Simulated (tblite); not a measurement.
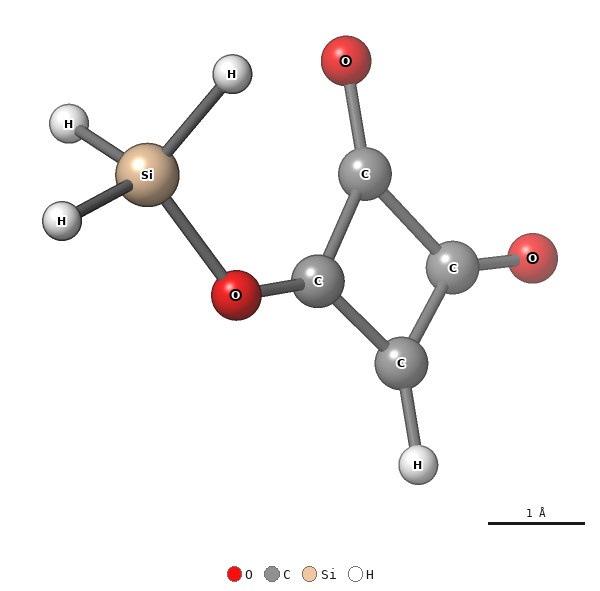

Fig. 1: The input geometry (ball-and-stick view, seen at a tilt). Bond lengths as drawn: C–C 1.37 to 1.49 Å, C–H 1.09 Å, C–O 1.21 to 1.28 Å, H–Si 1.48 to 1.49 Å and O–Si 1.66 Å.

## C₄H₄O₃Si: geometry relaxation (part 1 of 2)

System: C₄H₄O₃Si, SMILES O=c1cc(O[SiH3])c1=O.
Method: GFN2-xTB geometry optimisation, gas phase (tblite 0.8.0).

It belongs to a series of runs on one base structure; here: constitutional isomer.

## Input file
```
{"job": {"kind": "relax", "xc": "GFN2-xTB", "basis": "xTB"}, "charge": 0, "multiplicity": 1}
O      3.454100     0.073000     0.211300
C      2.269300    -0.002400    -0.059800
C      1.430100    -0.353500    -1.178400
C      0.262000    -0.138100    -0.497200
O     -0.971300    -0.254600    -0.824000
Si    -2.203400     0.066700     0.245600
C      1.031300     0.227600     0.730500
O      0.831100     0.570300     1.875900
H      1.609100    -0.660900    -2.206900
H     -2.106500     1.476600     0.702200
H     -2.097300    -0.862600     1.398900
H     -3.507200    -0.142800    -0.424000
```

The first line tells a small driver script what to run in tblite; the rest is the geometry in Å.

Run on 1 CPU thread, shared host.

Launched with:
```bash
OMP_NUM_THREADS=1 python <driver script> task.json out
```

## What the program printed
```
step      E/eV     max force
  0    -666.65965    2.664
  1    -666.69051    3.350
  2    -666.80863    0.711
  3    -666.83738    0.596
  4    -666.87242    0.534
  5    -666.89698    0.458
  6    -666.91983    0.353
  7    -666.93297    0.220
  8    -666.93878    0.240
  9    -666.94245    0.261
 10    -666.94683    0.249
 11    -666.95307    0.201
 12    -666.95823    0.154
 13    -666.96006    0.126
 14    -666.96139    0.101
 15    -666.96255    0.116
 16    -666.96368    0.088
 17    -666.96441    0.064
 18    -666.96481    0.052
 19    -666.96504    0.048
 20    -666.96520    0.036
 21    -666.96527    0.022
 22    -666.96532    0.020
 23    -666.96537    0.020
 24    -666.96542    0.024
 25    -666.96546    0.019
 26    -666.96548    0.011
 27    -666.96550    0.012
 28    -666.96552    0.015
 29    -666.96555    0.020
 30    -666.96561    0.026
 31    -666.96567    0.027
 32    -666.96575    0.031
 33    -666.96581    0.028
 34    -666.96586    0.023
 35    -666.96589    0.022
 36    -666.96593    0.021
 37    -666.96596    0.017
 38    -666.96599    0.013
 39    -666.96601    0.010
```

## Trajectory as extended XYZ (Å, eV, eV/Å), 40 frames, from step=0 to step=39
```
12
Properties=species:S:1:pos:R:3:forces:R:3 step=0 energy=-666.65965
O     3.4541    0.0730    0.2113   -1.2300  -0.1490  -0.6170
C     2.2693   -0.0024   -0.0598    2.6160   0.0490   0.5020
C     1.4301   -0.3535   -1.1784   -0.2430  -0.3990  -1.6390
C     0.2620   -0.1381   -0.4972    1.0030  -0.1150  -0.0030
O    -0.9713   -0.2546   -0.8240   -0.8710   0.0510   0.0440
Si   -2.2034    0.0667    0.2456   -1.1020   0.2840   1.0350
C     1.0313    0.2276    0.7305   -0.5600   0.7400   2.1310
O     0.8311    0.5703    1.8759   -0.5550  -0.3350  -1.0490
H     1.6091   -0.6609   -2.2069    0.0460   0.0980   0.3890
H    -2.1065    1.4766    0.7022    0.1010  -0.4330  -0.2240
H    -2.0973   -0.8626    1.3989    0.0980   0.2440  -0.4100
H    -3.5072   -0.1428   -0.4240    0.6970  -0.0360  -0.1600
12
Properties=species:S:1:pos:R:3:forces:R:3 step=1 energy=-666.69051
O     3.4366    0.0709    0.2025    3.3180   0.1190   0.3610
C     2.3066   -0.0017   -0.0526   -3.2320  -0.3060  -0.8270
C     1.4267   -0.3592   -1.2018    0.1160   0.2510   0.5880
C     0.2763   -0.1397   -0.4972    0.1950  -0.1230  -0.1110
O    -0.9837   -0.2538   -0.8234   -0.2320   0.1700   0.4380
Si   -2.2192    0.0708    0.2604   -0.4810   0.1350   0.5020
C     1.0233    0.2382    0.7610    0.8450  -0.7250  -2.6340
O     0.8231    0.5655    1.8609   -1.2410   0.7810   2.6590
H     1.6098   -0.6595   -2.2013    0.1120  -0.1530  -0.4630
H    -2.1051    1.4704    0.6990    0.0740  -0.2090  -0.1100
H    -2.0959   -0.8591    1.3930    0.0730   0.1140  -0.1880
H    -3.4972   -0.1433   -0.4263    0.4550  -0.0540  -0.2130
12
Properties=species:S:1:pos:R:3:forces:R:3 step=2 energy=-666.80863
O     3.4570    0.0712    0.2029    0.1250  -0.0810  -0.3160
C     2.2920   -0.0038   -0.0570    0.3020  -0.0780  -0.1210
C     1.4266   -0.3589   -1.2036    0.2580   0.1560   0.3370
C     0.2816   -0.1411   -0.4981   -0.6890  -0.1110  -0.1350
O    -0.9888   -0.2524   -0.8199    0.2330   0.1990   0.5370
Si   -2.2270    0.0729    0.2681   -0.2840   0.1070   0.3880
C     1.0276    0.2355    0.7491    0.1060   0.1010   0.2330
O     0.8116    0.5701    1.8770   -0.6390  -0.0280  -0.0830
H     1.6108   -0.6603   -2.2034    0.1260  -0.1420  -0.4310
H    -2.1041    1.4671    0.6973    0.0660  -0.0930  -0.0650
H    -2.0950   -0.8573    1.3900    0.0660   0.0390  -0.0860
H    -3.4912   -0.1438   -0.4285    0.3300  -0.0690  -0.2580
12
Properties=species:S:1:pos:R:3:forces:R:3 step=3 energy=-666.83738
O     3.4627    0.0700    0.1979   -0.0480  -0.0900  -0.3290
C     2.2948   -0.0054   -0.0594    0.3560  -0.0160   0.0090
C     1.4303   -0.3567   -1.1998    0.0040   0.0270  -0.0220
C     0.2730   -0.1431   -0.5003    0.1730  -0.0150   0.0820
O    -0.9869   -0.2490   -0.8112   -0.2150   0.1480   0.4100
Si   -2.2335    0.0751    0.2761   -0.1280   0.0720   0.2580
C     1.0298    0.2368    0.7511   -0.0530   0.0740   0.2310
O     0.7993    0.5706    1.8788   -0.5290  -0.0750  -0.2640
H     1.6129   -0.6625   -2.2100    0.0830  -0.0330  -0.0780
H    -2.1029    1.4648    0.6959    0.0560   0.0170  -0.0190
H    -2.0938   -0.8562    1.3879    0.0570  -0.0290   0.0110
H    -3.4845   -0.1450   -0.4329    0.2430  -0.0790  -0.2880
12
Properties=species:S:1:pos:R:3:forces:R:3 step=4 energy=-666.87242
O     3.4737    0.0666    0.1845   -0.1540  -0.0920  -0.2950
C     2.3030   -0.0081   -0.0628    0.2220   0.0600   0.1150
C     1.4336   -0.3541   -1.1990   -0.0640  -0.1020  -0.3020
C     0.2725   -0.1460   -0.5005    0.2380   0.0910   0.2560
O    -0.9934   -0.2415   -0.7910   -0.0730   0.0990   0.3050
Si   -2.2468    0.0800    0.2941    0.1470   0.0000  -0.0030
C     1.0317    0.2395    0.7561   -0.1480  -0.0180   0.0970
O     0.7693    0.5705    1.8790   -0.3280  -0.1070  -0.4080
H     1.6174   -0.6657   -2.2186    0.0250   0.0760   0.2550
H    -2.0999    1.4615    0.6932    0.0270   0.2470   0.0850
H    -2.0907   -0.8550    1.3847    0.0310  -0.1640   0.2190
H    -3.4692   -0.1483   -0.4455    0.0770  -0.0920  -0.3230
12
Properties=species:S:1:pos:R:3:forces:R:3 step=5 energy=-666.89698
O     3.4833    0.0622    0.1684   -0.1790  -0.0730  -0.2150
C     2.3102   -0.0095   -0.0643    0.0130   0.0580   0.0390
C     1.4362   -0.3537   -1.2030   -0.2470  -0.0420  -0.0060
C     0.2728   -0.1468   -0.4963    0.4210   0.0960   0.1530
O    -0.9976   -0.2333   -0.7682    0.0580   0.0380   0.1490
Si   -2.2551    0.0841    0.3089    0.2360  -0.0310  -0.1070
C     1.0316    0.2405    0.7591   -0.1580  -0.0970  -0.0920
O     0.7375    0.5693    1.8742   -0.1690  -0.0850  -0.3490
H     1.6217   -0.6670   -2.2217    0.0090   0.0860   0.2640
H    -2.0968    1.4636    0.6927   -0.0090   0.3430   0.1440
H    -2.0876   -0.8572    1.3864   -0.0050  -0.2080   0.3130
H    -3.4549   -0.1529   -0.4620    0.0300  -0.0850  -0.2940
12
Properties=species:S:1:pos:R:3:forces:R:3 step=6 energy=-666.91983
O     3.4908    0.0563    0.1478   -0.0750  -0.0360  -0.0990
C     2.3163   -0.0102   -0.0666   -0.2260   0.0370  -0.0170
C     1.4343   -0.3526   -1.2026   -0.0470  -0.0900  -0.1170
C     0.2785   -0.1464   -0.4909    0.0750   0.0970   0.1150
O    -0.9985   -0.2239   -0.7413    0.2500  -0.0310  -0.0480
Si   -2.2597    0.0878    0.3226    0.2230  -0.0250  -0.0850
C     1.0294    0.2393    0.7592   -0.0910  -0.1060  -0.1490
O     0.7010    0.5669    1.8639   -0.0290  -0.0390  -0.1840
H     1.6267   -0.6675   -2.2222   -0.0410   0.1130   0.3320
H    -2.0940    1.4723    0.6949   -0.0630   0.2860   0.1600
H    -2.0846   -0.8634    1.3940   -0.0580  -0.1490   0.2860
H    -3.4390   -0.1592   -0.4848    0.0820  -0.0570  -0.1940
12
Properties=species:S:1:pos:R:3:forces:R:3 step=7 energy=-666.93297
O     3.4934    0.0520    0.1335   -0.1210  -0.0090  -0.0320
C     2.3160   -0.0100   -0.0683   -0.1550  -0.0060  -0.0680
C     1.4333   -0.3536   -1.2044   -0.0870   0.0080   0.1640
C     0.2811   -0.1443   -0.4854    0.1210   0.0170  -0.0910
O    -0.9934   -0.2188   -0.7259    0.1170  -0.0680  -0.1700
Si   -2.2579    0.0896    0.3292    0.1430   0.0060   0.0150
C     1.0265    0.2368    0.7570    0.0110  -0.0870  -0.2020
O     0.6787    0.5645    1.8537    0.0070   0.0250   0.0640
H     1.6288   -0.6657   -2.2165   -0.0240   0.0480   0.1130
H    -2.0935    1.4827    0.6993   -0.0970   0.1260   0.1290
H    -2.0839   -0.8698    1.4039   -0.0930  -0.0330   0.1690
H    -3.4279   -0.1641   -0.5021    0.1790  -0.0270  -0.0910
12
Properties=species:S:1:pos:R:3:forces:R:3 step=8 energy=-666.93878
O     3.4900    0.0503    0.1277    0.0770   0.0140   0.0260
C     2.3140   -0.0098   -0.0696   -0.2260  -0.0310  -0.0660
C     1.4313   -0.3540   -1.2021    0.0620  -0.0160   0.0140
C     0.2841   -0.1429   -0.4848   -0.0830  -0.0120  -0.0910
O    -0.9889   -0.2184   -0.7240    0.0150  -0.0640  -0.1740
Si   -2.2533    0.0901    0.3307    0.0890   0.0260   0.0790
C     1.0252    0.2343    0.7532   -0.0070   0.0270   0.0730
O     0.6720    0.5636    1.8496    0.0520  -0.0060  -0.0130
H     1.6290   -0.6640   -2.2117   -0.0190   0.0190   0.0230
H    -2.0954    1.4895    0.7037   -0.1010   0.0040   0.0930
H    -2.0856   -0.8730    1.4113   -0.0980   0.0490   0.0730
H    -3.4212   -0.1663   -0.5099    0.2370  -0.0110  -0.0380
12
Properties=species:S:1:pos:R:3:forces:R:3 step=9 energy=-666.94245
O     3.4878    0.0498    0.1258   -0.1170   0.0090   0.0010
C     2.3087   -0.0099   -0.0712    0.1490  -0.0150   0.0390
C     1.4309   -0.3548   -1.2007    0.0540  -0.0100  -0.0280
C     0.2847   -0.1421   -0.4861   -0.1450  -0.0290  -0.0670
O    -0.9859   -0.2201   -0.7280   -0.0990  -0.0430  -0.1270
Si   -2.2477    0.0904    0.3317    0.0440   0.0310   0.0960
C     1.0239    0.2334    0.7528    0.0440  -0.0070  -0.1130
O     0.6718    0.5628    1.8463   -0.0260   0.0580   0.2180
H     1.6283   -0.6623   -2.2077    0.0070  -0.0170  -0.0830
H    -2.0986    1.4937    0.7082   -0.0870  -0.0710   0.0670
H    -2.0887   -0.8741    1.4172   -0.0850   0.0960   0.0120
H    -3.4140   -0.1676   -0.5142    0.2610  -0.0040  -0.0130
12
Properties=species:S:1:pos:R:3:forces:R:3 step=10 energy=-666.94683
O     3.4838    0.0494    0.1238    0.0300   0.0210   0.0390
C     2.3061   -0.0104   -0.0721    0.1000  -0.0200   0.0370
C     1.4313   -0.3559   -1.2004   -0.0200   0.0130  -0.0050
C     0.2834   -0.1418   -0.4885   -0.0690  -0.0460  -0.0590
O    -0.9849   -0.2225   -0.7341   -0.1720  -0.0120  -0.0480
Si   -2.2417    0.0914    0.3345    0.0120   0.0250   0.0750
C     1.0233    0.2324    0.7503   -0.0730   0.0790   0.1430
O     0.6708    0.5631    1.8469    0.0360  -0.0150  -0.0180
H     1.6278   -0.6609   -2.2049    0.0340  -0.0540  -0.1900
H    -2.1033    1.4967    0.7139   -0.0640  -0.1090   0.0490
H    -2.0933   -0.8734    1.4233   -0.0630   0.1180  -0.0210
H    -3.4021   -0.1689   -0.5188    0.2490  -0.0010  -0.0040
12
Properties=species:S:1:pos:R:3:forces:R:3 step=11 energy=-666.95307
O     3.4815    0.0490    0.1206    0.0360   0.0230   0.0600
C     2.3034   -0.0116   -0.0732    0.1390   0.0030   0.0770
C     1.4310   -0.3570   -1.1997   -0.0450  -0.0100  -0.1110
C     0.2812   -0.1424   -0.4927   -0.0800  -0.0330   0.0220
O    -0.9871   -0.2252   -0.7412   -0.1290   0.0300   0.0660
Si   -2.2343    0.0936    0.3415   -0.0040   0.0020  -0.0010
C     1.0208    0.2326    0.7498   -0.1220   0.0720   0.1420
O     0.6671    0.5630    1.8469    0.0500  -0.0370  -0.1000
H     1.6282   -0.6602   -2.2052    0.0370  -0.0550  -0.1720
H    -2.1108    1.4990    0.7226   -0.0300  -0.1040   0.0450
H    -2.1005   -0.8704    1.4316   -0.0300   0.1110  -0.0190
H    -3.3792   -0.1712   -0.5268    0.1780  -0.0020  -0.0090
12
Properties=species:S:1:pos:R:3:forces:R:3 step=12 energy=-666.95823
O     3.4815    0.0484    0.1163    0.0150   0.0230   0.0870
C     2.3030   -0.0130   -0.0734    0.0460   0.0150   0.0380
C     1.4299   -0.3583   -1.2017   -0.0790   0.0010  -0.0750
C     0.2776   -0.1437   -0.4961    0.0240  -0.0220   0.0400
O    -0.9915   -0.2262   -0.7441   -0.0390   0.0540   0.1390
Si   -2.2278    0.0965    0.3506   -0.0080  -0.0210  -0.0750
C     1.0162    0.2333    0.7498   -0.0930   0.0170   0.0380
O     0.6591    0.5627    1.8460    0.0540  -0.0360  -0.1170
H     1.6299   -0.6605   -2.2087    0.0210  -0.0420  -0.1120
H    -2.1189    1.5001    0.7330   -0.0020  -0.0650   0.0540
H    -2.1083   -0.8656    1.4406   -0.0020   0.0830   0.0110
H    -3.3496   -0.1744   -0.5382    0.0620  -0.0080  -0.0270
12
Properties=species:S:1:pos:R:3:forces:R:3 step=13 energy=-666.96006
O     3.4822    0.0483    0.1153   -0.0140   0.0210   0.0880
C     2.3035   -0.0134   -0.0732   -0.0220   0.0140  -0.0010
C     1.4285   -0.3586   -1.2034   -0.0300  -0.0030  -0.0650
C     0.2765   -0.1446   -0.4967    0.0300  -0.0140   0.0290
O    -0.9936   -0.2253   -0.7417    0.0240   0.0440   0.1160
Si   -2.2260    0.0975    0.3537   -0.0110  -0.0180  -0.0640
C     1.0135    0.2336    0.7494   -0.0210  -0.0210  -0.0430
O     0.6550    0.5622    1.8445    0.0380  -0.0150  -0.0590
H     1.6310   -0.6613   -2.2120   -0.0020  -0.0210  -0.0420
H    -2.1217    1.4996    0.7377    0.0030  -0.0410   0.0590
H    -2.1110   -0.8626    1.4443    0.0030   0.0670   0.0270
H    -3.3368   -0.1760   -0.5438    0.0010  -0.0130  -0.0440
12
Properties=species:S:1:pos:R:3:forces:R:3 step=14 energy=-666.96139
O     3.4822    0.0487    0.1164   -0.0360   0.0170   0.0780
C     2.3036   -0.0134   -0.0732   -0.0600   0.0060  -0.0370
C     1.4272   -0.3588   -1.2057    0.0160   0.0010  -0.0250
C     0.2763   -0.1455   -0.4966    0.0390  -0.0110  -0.0060
O    -0.9945   -0.2238   -0.7376    0.0540   0.0220   0.0580
Si   -2.2251    0.0978    0.3545   -0.0230  -0.0060  -0.0200
C     1.0116    0.2332    0.7481    0.0470  -0.0390  -0.0810
O     0.6530    0.5616    1.8425    0.0180   0.0040  -0.0010
H     1.6317   -0.6623   -2.2151   -0.0200  -0.0060   0.0010
H    -2.1235    1.4984    0.7420    0.0020  -0.0240   0.0590
H    -2.1127   -0.8592    1.4472    0.0020   0.0530   0.0350
H    -3.3285   -0.1774   -0.5485   -0.0400  -0.0180  -0.0590
12
Properties=species:S:1:pos:R:3:forces:R:3 step=15 energy=-666.96255
O     3.4809    0.0495    0.1195   -0.0400   0.0130   0.0560
C     2.3029   -0.0132   -0.0736   -0.0550  -0.0020  -0.0500
C     1.4263   -0.3590   -1.2082    0.0530   0.0020   0.0010
C     0.2767   -0.1465   -0.4967    0.0260  -0.0070  -0.0330
O    -0.9942   -0.2223   -0.7339    0.0540  -0.0020  -0.0030
Si   -2.2247    0.0978    0.3542   -0.0390   0.0060   0.0220
C     1.0107    0.2324    0.7461    0.0850  -0.0370  -0.0700
O     0.6530    0.5611    1.8404    0.0020   0.0130   0.0300
H     1.6318   -0.6633   -2.2177   -0.0290   0.0030   0.0220
H    -2.1250    1.4966    0.7467    0.0000  -0.0100   0.0540
H    -2.1142   -0.8551    1.4501    0.0010   0.0400   0.0380
H    -3.3231   -0.1786   -0.5528   -0.0600  -0.0200  -0.0650
12
Properties=species:S:1:pos:R:3:forces:R:3 step=16 energy=-666.96368
O     3.4782    0.0509    0.1246   -0.0200   0.0070   0.0230
C     2.3014   -0.0129   -0.0748   -0.0120  -0.0080  -0.0390
C     1.4263   -0.3592   -1.2109    0.0660   0.0030   0.0210
C     0.2777   -0.1477   -0.4976    0.0090  -0.0010  -0.0450
O    -0.9930   -0.2211   -0.7308    0.0250  -0.0220  -0.0520
Si   -2.2247    0.0977    0.3536   -0.0530   0.0120   0.0430
C     1.0111    0.2311    0.7435    0.0820  -0.0180  -0.0270
O     0.6547    0.5606    1.8381   -0.0070   0.0120   0.0310
H     1.6312   -0.6644   -2.2203   -0.0270   0.0070   0.0220
H    -2.1266    1.4942    0.7527   -0.0010   0.0040   0.0440
H    -2.1158   -0.8498    1.4537   -0.0010   0.0220   0.0380
H    -3.3192   -0.1802   -0.5580   -0.0600  -0.0180  -0.0590
12
Properties=species:S:1:pos:R:3:forces:R:3 step=17 energy=-666.96441
O     3.4759    0.0521    0.1291    0.0130   0.0020  -0.0020
C     2.3002   -0.0128   -0.0760    0.0340  -0.0090  -0.0110
C     1.4272   -0.3594   -1.2126    0.0460   0.0010   0.0210
C     0.2786   -0.1485   -0.4989   -0.0050   0.0050  -0.0320
O    -0.9920   -0.2208   -0.7301   -0.0090  -0.0260  -0.0580
Si   -2.2256    0.0977    0.3533   -0.0490   0.0080   0.0260
C     1.0125    0.2301    0.7417    0.0400   0.0010   0.0110
O     0.6569    0.5603    1.8368   -0.0060   0.0030   0.0100
H     1.6302   -0.6650   -2.2217   -0.0160   0.0050   0.0080
H    -2.1278    1.4925    0.7577   -0.0020   0.0120   0.0340
H    -2.1169   -0.8456    1.4567   -0.0020   0.0100   0.0340
H    -3.3180   -0.1814   -0.5620   -0.0420  -0.0120  -0.0410
12
Properties=species:S:1:pos:R:3:forces:R:3 step=18 energy=-666.96481
O     3.4751    0.0528    0.1315    0.0380   0.0000  -0.0150
C     2.3002   -0.0128   -0.0768    0.0500  -0.0060   0.0130
C     1.4284   -0.3595   -1.2132    0.0140  -0.0010   0.0120
C     0.2792   -0.1487   -0.5001   -0.0090   0.0080  -0.0110
O    -0.9916   -0.2212   -0.7309   -0.0240  -0.0180  -0.0360
Si   -2.2270    0.0977    0.3534   -0.0320  -0.0010  -0.0030
C     1.0138    0.2296    0.7409   -0.0020   0.0100   0.0220
O     0.6582    0.5602    1.8362    0.0000  -0.0040  -0.0090
H     1.6293   -0.6652   -2.2222   -0.0050   0.0020  -0.0030
H    -2.1284    1.4919    0.7608   -0.0040   0.0100   0.0250
H    -2.1175   -0.8432    1.4589   -0.0040   0.0060   0.0260
H    -3.3185   -0.1822   -0.5647   -0.0230  -0.0060  -0.0220
12
Properties=species:S:1:pos:R:3:forces:R:3 step=19 energy=-666.96504
O     3.4756    0.0531    0.1324    0.0440  -0.0020  -0.0190
C     2.3010   -0.0130   -0.0770    0.0390  -0.0020   0.0220
C     1.4294   -0.3596   -1.2131   -0.0080  -0.0020   0.0040
C     0.2793   -0.1487   -0.5010   -0.0060   0.0080   0.0050
O    -0.9918   -0.2217   -0.7320   -0.0200  -0.0080  -0.0100
Si   -2.2284    0.0978    0.3535   -0.0130  -0.0070  -0.0230
C     1.0147    0.2295    0.7408   -0.0220   0.0100   0.0150
O     0.6586    0.5601    1.8359    0.0040  -0.0070  -0.0140
H     1.6288   -0.6652   -2.2225    0.0030   0.0020  -0.0050
H    -2.1288    1.4918    0.7629   -0.0060   0.0010   0.0170
H    -2.1178   -0.8420    1.4606   -0.0060   0.0090   0.0160
H    -3.3194   -0.1828   -0.5666   -0.0100  -0.0020  -0.0070
12
Properties=species:S:1:pos:R:3:forces:R:3 step=20 energy=-666.96520
O     3.4769    0.0532    0.1323    0.0300  -0.0040  -0.0200
C     2.3022   -0.0132   -0.0769    0.0170   0.0000   0.0170
C     1.4300   -0.3596   -1.2129   -0.0140  -0.0020   0.0010
C     0.2793   -0.1485   -0.5014    0.0000   0.0060   0.0120
O    -0.9923   -0.2222   -0.7327   -0.0070   0.0000   0.0080
Si   -2.2297    0.0977    0.3534    0.0030  -0.0080  -0.0280
C     1.0150    0.2295    0.7407   -0.0200   0.0060   0.0030
O     0.6585    0.5600    1.8357    0.0050  -0.0050  -0.0080
H     1.6285   -0.6652   -2.2227    0.0050   0.0020   0.0000
H    -2.1291    1.4918    0.7646   -0.0080  -0.0090   0.0100
H    -2.1181   -0.8410    1.4620   -0.0080   0.0140   0.0040
H    -3.3200   -0.1832   -0.5682   -0.0030   0.0010   0.0010
```

The GFN2-xTB geometry optimisation behind this (12 atoms in its input) took 0.86 s (wall time) on one thread of Intel Xeon at 2.5 GHz, with a peak memory of 0.18 GiB. The machine was shared, so the time is rough.
